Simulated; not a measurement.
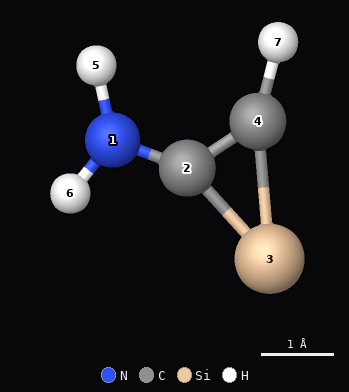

Starting structure of C2H3NSi. A ball-and-stick model, seen face on.



Method: RKS PBE-D4/def2-SVP.

Input
```yaml
crystal:
  periodic: [false, false, false]
  atoms:
    - {symbol: N, position_ang: [-0.466386, 0.839410, -0.061184]}
    - {symbol: C, position_ang: [0.104764, -0.009128, 0.367378]}
    - {symbol: Si, position_ang: [0.886264, -0.815634, 1.653162]}
    - {symbol: C, position_ang: [0.459684, -0.970952, -0.222714]}
    - {symbol: H, position_ang: [-0.764621, 0.875630, -1.086935]}
    - {symbol: H, position_ang: [-0.614721, 1.469982, 0.635440]}
    - {symbol: H, position_ang: [0.395017, -1.389308, -1.285147]}
basis:
  gaussian: {orbitals: def2-SVP}
hamiltonian: {xc: pbe, dispersion: d4}
relax: {f_tol: 0.03, max_steps: 250}
```

Launched with:
```bash
dft run in.yaml --threads 2 --pin off --events-out ev --progress --plain --max-ram 4352MiB
```

Predict the outcome.

After 6 geometry steps the energy has fallen by 5.239 eV. The largest force component goes from 18 to 0.0032 eV/Å. The largest move after the best rigid fit is that of H6, 0.39 Å. Largest moves by element: H 0.39 Å, Si 0.32 Å, C 0.26 Å, N 0.24 Å. Among the contacts that change: N1–C4 2.040 → 2.538 Å, N1–C2 1.109 → 1.339 Å, C2–C4 1.183 → 1.376 Å, C2–Si3 1.707 → 1.873 Å. Bond angles that change, for instance: Si3–C2–C4 81.6° → 66.2°, C2–N1–H6 107.7° → 120.9°, N1–C2–C4 125.7° → 138.4°.

History of the run:

| step | E − E(0), eV | largest force component, eV/Å |
| --- | --- | --- |
| 0 | 0.0000 | 18.2195 |
| 1 | -4.4906 | 3.4210 |
| 2 | -5.1176 | 1.1053 |
| 3 | -5.2237 | 1.1324 |
| 4 | -5.2381 | 0.1238 |
| 5 | -5.2387 | 0.0435 |
| 6 | -5.2387 | 0.0032 |

The structure at the end:

```xyz
7

N    -0.5814    1.0493   -0.0706
C     0.1052   -0.0259    0.3364
Si    1.0155   -1.0982    1.5727
C     0.5894   -1.1990   -0.1950
H    -0.9013    1.1549   -1.0369
H    -0.8079    1.8027    0.5781
H     0.5806   -1.6839   -1.1848
```

The end point in the same view:

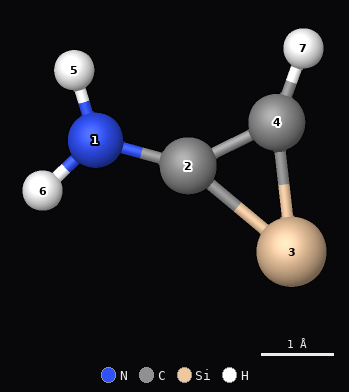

Run time: the run behind this (7 atoms in its input) took 8.5 s on 2 threads of Arm Neoverse V2. The host was shared, so the time is rough. The program was a development build.
